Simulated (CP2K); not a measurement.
**BNH2Cl2 (SMILES NB(Cl)Cl): a chain of runs**

Wanted: a structure relaxation (GFN1-xTB), then a short trajectory (GFN1-xTB) of BNH2Cl2. 

The results are computed with CP2K 2026.2.

2 further runs of the same task are left out: 1 that didn't finish, 1 set aside as unsound or not needed.

### 1 Starting point

BNH2Cl2 has 6 atoms, charge 0, and is taken as a singlet. SMILES: `NB(Cl)Cl`. The shape is that of a PBE0-D4/def2-TZVP optimisation. The run starts from this shape.

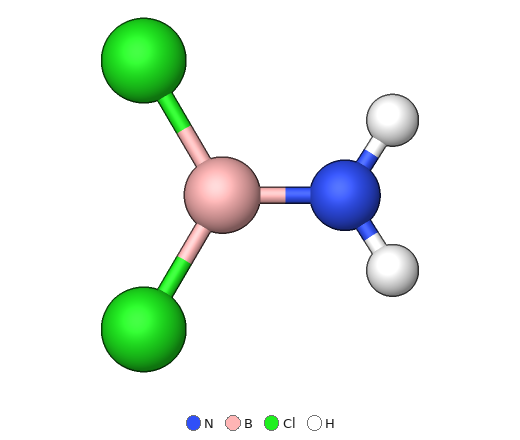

Viewed from a chosen angle; nitrogen blue, boron pink, chlorine green, hydrogen white.

### 2 A structure relaxation at GFN1-xTB (run 1)

molecule.inp reads:

```
&GLOBAL
  PROJECT molecule
  RUN_TYPE GEO_OPT
  PRINT_LEVEL LOW
&END GLOBAL
&FORCE_EVAL
  METHOD Quickstep
  &DFT
    &QS
      METHOD XTB
      EPS_DEFAULT 1.0E-10
      &XTB
        GFN_TYPE 1
        CHECK_ATOMIC_CHARGES F
      &END XTB
    &END QS
    &POISSON
      PERIODIC NONE
      POISSON_SOLVER ANALYTIC
    &END POISSON
    &SCF
      SCF_GUESS ATOMIC
      EPS_SCF 1.0E-06
      MAX_SCF 80
      ADDED_MOS 2
      &DIAGONALIZATION
        ALGORITHM STANDARD
      &END DIAGONALIZATION
      &MIXING
        METHOD BROYDEN_MIXING
        ALPHA 0.2
        NBUFFER 8
      &END MIXING
      &SMEAR ON
        METHOD FERMI_DIRAC
        ELECTRONIC_TEMPERATURE [K] 300
      &END SMEAR
    &END SCF
    &PRINT
      &MOMENTS
        PERIODIC F
        REFERENCE COM
        MAX_MOMENT 1
      &END MOMENTS
      &MULLIKEN OFF
      &END MULLIKEN
      &HIRSHFELD OFF
      &END HIRSHFELD
    &END PRINT
  &END DFT
  &SUBSYS
    &CELL
      ABC 15.5 15.4 13.5
      PERIODIC NONE
    &END CELL
    &COORD
      N      8.519450     8.494550     7.166950
      B      7.710950     7.556550     6.549350
      Cl     6.001750     7.891550     6.288750
      Cl     8.382850     6.017950     6.017450
      H      9.498250     8.335750     7.331050
      H      8.168650     9.382050     7.482550
    &END COORD
  &END SUBSYS
&END FORCE_EVAL
&MOTION
  &GEO_OPT
    OPTIMIZER BFGS
    MAX_ITER 100
    MAX_FORCE 4.5E-04
    RMS_FORCE 3.0E-04
  &END GEO_OPT
  &PRINT
    &TRAJECTORY
      &EACH
        GEO_OPT 1
      &END EACH
    &END TRAJECTORY
    &FORCES ON
      &EACH
        GEO_OPT 1
      &END EACH
    &END FORCES
    &RESTART OFF
    &END RESTART
    &RESTART_HISTORY OFF
    &END RESTART_HISTORY
  &END PRINT
&END MOTION
```

Command:

```bash
$ OMP_NUM_THREADS=1 cp2k.psmp -i molecule.inp -o molecule.out
```

Log:

```text
CP2K| version string:                                       CP2K version 2026.2
[...]
 GLOBAL| Method name                                                        CP2K
[...]
 GLOBAL| Run type                                                        GEO_OPT
[...]
                             - Atoms:                                          6
[...]
                             - Spherical basis functions:                     30
[...]
 Number of electrons:                                                         24
[...]
     1 NoMix/Diag. 0.20E+00    0.0     0.61011020       -14.2571171033 -1.43E+01
[...]
  *** SCF run converged in    17 steps ***
[...]
 ENERGY| Total FORCE_EVAL ( QS ) energy [hartree]            -14.309316209460775
[...]
 OPT| Step number                                                              0
[...]
 OPT| Total energy [hartree]                                      -14.3093162095
[...]
 OPT| Step number                                                              2
[...]
 OPT| Total energy [hartree]                                      -14.3094198771
[...]
 OPT| Step number                                                              3
[...]
 OPT| Total energy [hartree]                                      -14.3094212271
[...]
 ***                    GEOMETRY OPTIMIZATION COMPLETED                      ***
[...]
    12 Broy./Diag. 0.20E+00    0.0     0.00000068       -14.3094184328 -5.27E-06
  *** SCF run converged in    12 steps ***
[...]
  Fermi energy:                                                -0.25993218252610
[...]
 TB_DIPOLE| Moment [Debye]          1.63084350       1.89224500       1.24583801
 TB_DIPOLE| Derivative [a.u.]       0.00000000       0.00000000       0.00000000
 ENERGY| Total FORCE_EVAL ( QS ) energy [hartree]            -14.309418432757147
[...]
```

Run time: 0.73 s. Hardware: 1 thread of Arm Neoverse N1, shared host; peak memory 0.15 GiB.

Steps, from the record of the run:

```tsv
step	energy from the first frame kept (eV)	largest force (eV/Å)
1	0.0000	0.1352
2	-0.0006	0.0200
3	-0.0006	0.0143
4	-0.0005	0.0143
```

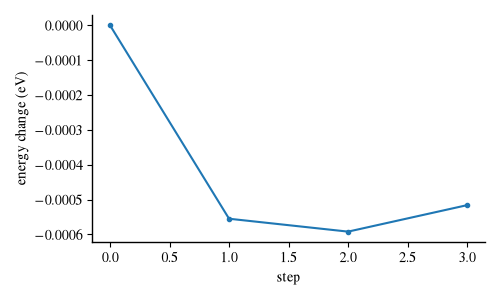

Energy along the run.

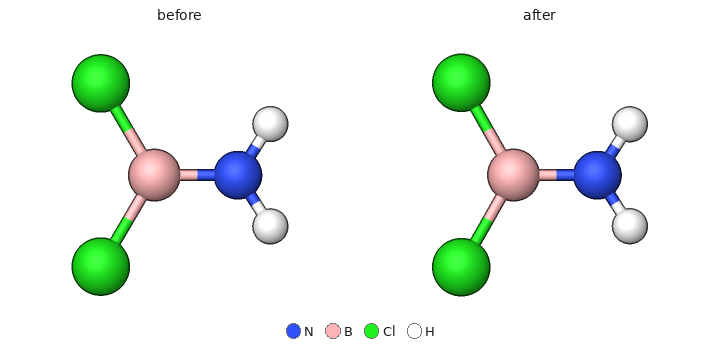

Before and after, at one scale.

After the run. Bond lengths: N1–B2 1.390 Å, B2–Cl3 1.759 Å, B2–Cl4 1.759 Å, N1–H5 1.003 Å, N1–H6 1.003 Å. Angles: N1–B2–Cl3 119.5°, N1–B2–Cl4 119.5°, Cl3–B2–Cl4 121.1°, B2–N1–H5 122.4°, B2–N1–H6 122.4°, H5–N1–H6 115.1°.

### 3 Molecular dynamics at GFN1-xTB (NVT dynamics, thermostat CSVR) (run 2)

qs.inp reads:

```
&GLOBAL
   PROJECT qs
   RUN_TYPE MD
   PRINT_LEVEL LOW
   SEED 9488
&END GLOBAL

&FORCE_EVAL
   METHOD QUICKSTEP
   &DFT
      # Quickstep
      &QS
         METHOD XTB
         EPS_DEFAULT 1.0E-10
         &XTB
            GFN_TYPE 1
            CHECK_ATOMIC_CHARGES F
         &END XTB
      &END QS
      # isolated system
      &POISSON
         PERIODIC NONE
         POISSON_SOLVER ANALYTIC
      &END POISSON
      # self-consistent field
      &SCF
         SCF_GUESS ATOMIC
         EPS_SCF 1.0E-06
         MAX_SCF 80
         ADDED_MOS 2
         &DIAGONALIZATION
            ALGORITHM STANDARD
         &END DIAGONALIZATION
         &MIXING
            METHOD BROYDEN_MIXING
            ALPHA 0.2
            NBUFFER 8
         &END MIXING
         &SMEAR ON
            METHOD FERMI_DIRAC
            ELECTRONIC_TEMPERATURE [K] 300
         &END SMEAR
      &END SCF
      &PRINT
         &MOMENTS
            PERIODIC F
            REFERENCE COM
            MAX_MOMENT 1
         &END MOMENTS
         &MULLIKEN OFF
         &END MULLIKEN
         &HIRSHFELD OFF
         &END HIRSHFELD
      &END PRINT
   &END DFT
   &SUBSYS
      &CELL
         ABC 15.5 15.4 13.5
         PERIODIC NONE
      &END CELL
      &COORD
         N      8.519624     8.492900     7.163775
         B      7.707686     7.550864     6.543524
         Cl     6.003804     7.907286     6.293886
         Cl     8.400536     6.021379     6.020808
         H      9.496196     8.336050     7.328236
         H      8.171276     9.378621     7.479192
      &END COORD
   &END SUBSYS
&END FORCE_EVAL

&MOTION
   &MD
      ENSEMBLE NVT
      STEPS 30
      TIMESTEP 0.25
      TEMPERATURE 100
      &THERMOSTAT
         TYPE CSVR
         REGION GLOBAL
         &CSVR
            TIMECON [fs] 50
         &END CSVR
      &END THERMOSTAT
   &END MD
   &PRINT
      &TRAJECTORY
         &EACH
            MD 1
         &END EACH
      &END TRAJECTORY
      &FORCES ON
         &EACH
            MD 1
         &END EACH
      &END FORCES
      &RESTART OFF
      &END RESTART
      &RESTART_HISTORY OFF
      &END RESTART_HISTORY
   &END PRINT
&END MOTION
```

Command:

```bash
$ OMP_NUM_THREADS=1 cp2k.psmp -i qs.inp -o qs.out
```

Log:

```text
CP2K| version string:                                       CP2K version 2026.2
[...]
 GLOBAL| Method name                                                        CP2K
[...]
 GLOBAL| Run type                                                             MD
[...]
                             - Atoms:                                          6
[...]
                             - Spherical basis functions:                     30
[...]
 Number of electrons:                                                         24
[...]
     1 NoMix/Diag. 0.20E+00    0.0     0.62017940       -14.2567508094 -1.43E+01
[...]
  *** SCF run converged in    17 steps ***
[...]
 ENERGY| Total FORCE_EVAL ( QS ) energy [hartree]            -14.309421178187591
[...]
 MD| Step number                                                               1
[...]
    12 Broy./Diag. 0.20E+00    0.0     0.00000079       -14.3085247466 -3.54E-06
  *** SCF run converged in    12 steps ***
[...]
  Fermi energy:                                                -0.26229307540384
[...]
 TB_DIPOLE| Moment [Debye]          1.54078451       2.12687493       1.07799686
 TB_DIPOLE| Derivative [a.u.]       0.00006186       0.00005873      -0.00021504
 ENERGY| Total FORCE_EVAL ( QS ) energy [hartree]            -14.308525000930302
[...]
 MD| Temperature [K]                              43.984260            73.041928
[...]
```

Run time: 1.7 s. Hardware: 1 thread of Arm Neoverse N1, shared host; peak memory 0.15 GiB.

The path in brief:

```tsv
step	potential energy change (eV)	largest force (eV/Å)	temperature (K)
0	0.0000	0.0143	100
2	0.0008	0.2981	94
4	0.0028	0.5527	83
6	0.0052	0.7438	84
8	0.0073	0.8545	70
10	0.0084	0.8757	71
12	0.0085	0.8075	70
14	0.0080	0.6576	83
16	0.0078	0.4481	86
18	0.0086	0.3825	80
20	0.0108	0.4174	76
22	0.0141	0.4509	74
24	0.0180	0.5405	64
26	0.0214	0.6447	59
28	0.0235	0.6584	52
30	0.0244	0.5844	44
```

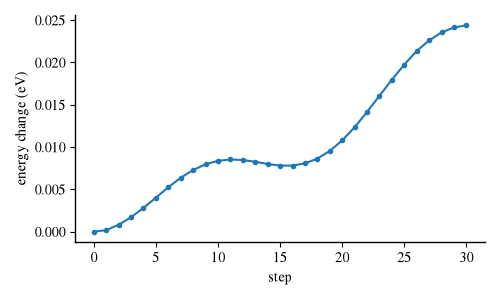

Energy along the run.

### 4 What came out

| quantity | value |
| --- | --- |
| run 1, GFN1-xTB: total energy at the end | -14.30942 Eh |
| run 1, GFN1-xTB: dipole moment (from atomic charges alone) | 2.79 D |
| run 1, GFN1-xTB: dispersion energy | -5.22 kJ/mol |
| run 2, GFN1-xTB: potential energy of the last frame | -14.30853 Eh |

What this shows: The dipole (run 1, GFN1-xTB) comes from point charges on the atoms alone, without atomic dipoles, so it is partial. The optimisation (run 1, GFN1-xTB) took 3 steps and changed the energy by -0.003 eV. The run spans only 8 fs, so it is not equilibrated: the temperature averages 67 K over its second half, against 100 K at the start, as kinetic energy flows into the vibrations of a start near a minimum.
